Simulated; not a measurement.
## Electronic structure of ZrS2 (slab) in real space

The calculation's input:

```
crystal:
  lattice:
    - [3.365, 0.0, 0.0]
    - [-1.6825, 2.9141754837, 0.0]
    - [0.0, 0.0, 32.0]
  atoms:
    - { symbol: Zr, position: [0.0, 0.0, 0.5] }
    - { symbol: S, position: [0.3333333333, 0.6666666667, 0.549234375] }
    - { symbol: S, position: [0.3333333333, 0.6666666667, 0.450765625] }
  periodic: [true, true, false]
basis:
  ecutwfc: 420
kpoints:
  mp_grid: { grid: [9, 9, 1] }
hamiltonian:
  xc: pbe
  pseudopotentials: { kind: paw, paw: { folder: soft_1 } }
  dispersion: d3bj
scf:
  occupations: { method: gaussian, width: 0.02 }
output:
  forces: true
  stress: true
  eigenvalues: true
  write_density: true
  write_potential: true
  elf: true
  volumetric_format: npy
```

Run with:

```sh
dft run input.yaml --threads 1 --pin off --max-ram 3072MiB --backend cpu --events-out ev --progress --plain --runs-dir out
```

A point of a scan over the structure, not its minimum; not relaxed (largest force 0.9 eV/Å); PAW files of the earlier set (soft_1).

The calculation used DFT PBE+D3(BJ), scalar-relativistic, plane waves, PAW.

In a PAW calculation such maps are meaningful between the atoms, not at the nuclei.

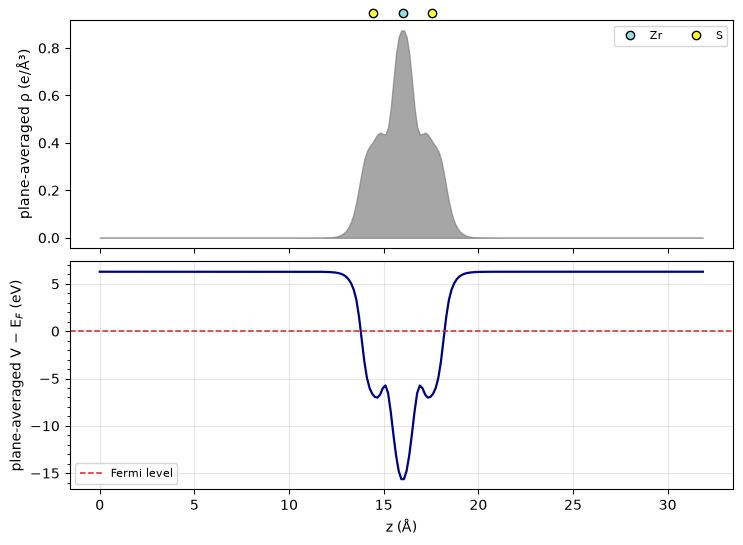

Figure 1. Plane average of the electrostatic potential energy of an electron and of the valence charge density (pseudo) across the slab. Circles mark the heights of the atoms.

Question: How far above the Fermi level of the calculation is the vacuum level?

Answer: 6.3 eV. The slab has a gap, so the Fermi level lies inside it and this isn't a work function in the metallic sense.

Question: How thick is the slab, and how wide the vacuum?

Answer: The outermost nuclei are 3.2 Å apart, in 3 atomic planes; the vacuum between periodic images is 28.8 Å wide.

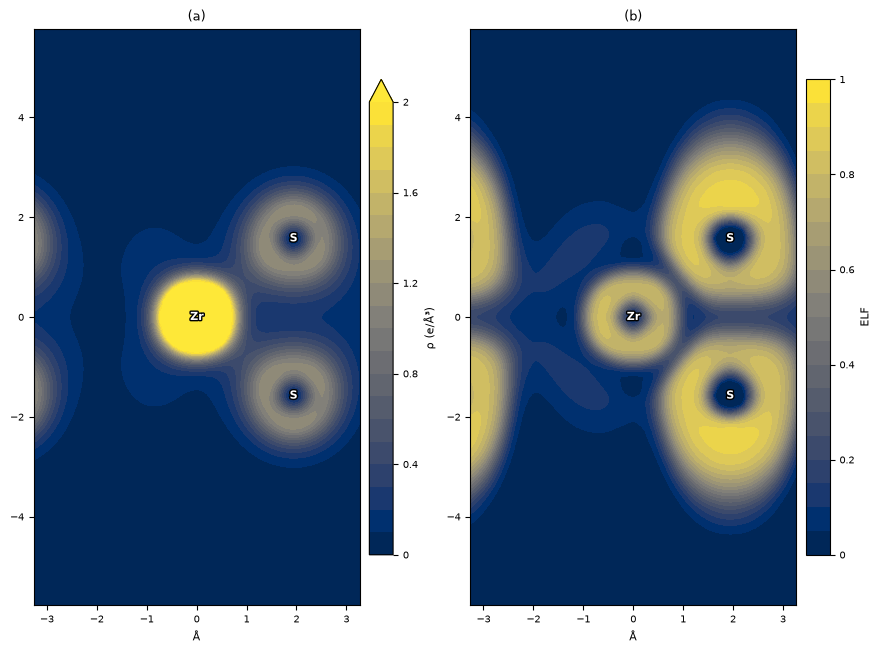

Figure 2. (a) valence pseudo-density; (b) electron localisation function on the (110) plane of the calculation cell, a cut from vacuum to vacuum.

Question: What do the fields say about this system?

Answer: The plane passes through Zr and S nuclei.
Zr–S (2.50 Å): ρ at the midpoint is about 0.49 e/Å³; the ELF peaks at about 0.85 in the valence shell of S, 0.8 Å from its nucleus, and is about 0.40 at the midpoint.
The density dies away to nearly zero in the vacuum.
The features right at Zr lie inside the PAW spheres, where the map follows smoothed inner orbitals and isn't to be read closely.

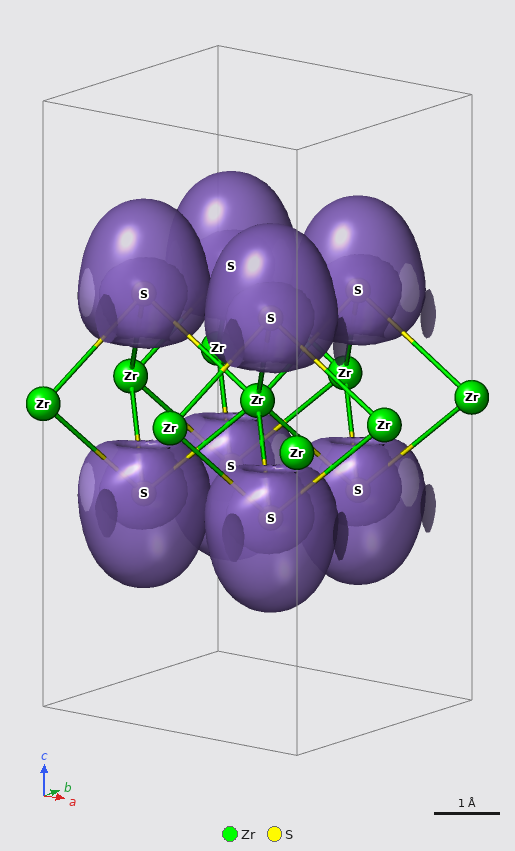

Figure 3. Isosurface of the ELF at 0.8 (purple), seen slightly off an axis. Core shells and regions of very low density are left out. Sticks mark near contacts.

Question: Where are the electrons localised?

Answer: At this value the surface marks out two regions wrapped around S (the valence shell of each), counted in one cell of 3 atoms. Counts are for one cell; the picture repeats the cell along the surface.

Cost: the PBE+D3(BJ) single point behind this (3 atoms in its input) took 7.8 s (wall time) on one thread of AMD EPYC 7R43 (Zen 3), with a peak memory of 0.47 GiB. The host was shared with other jobs. The program was a development build.
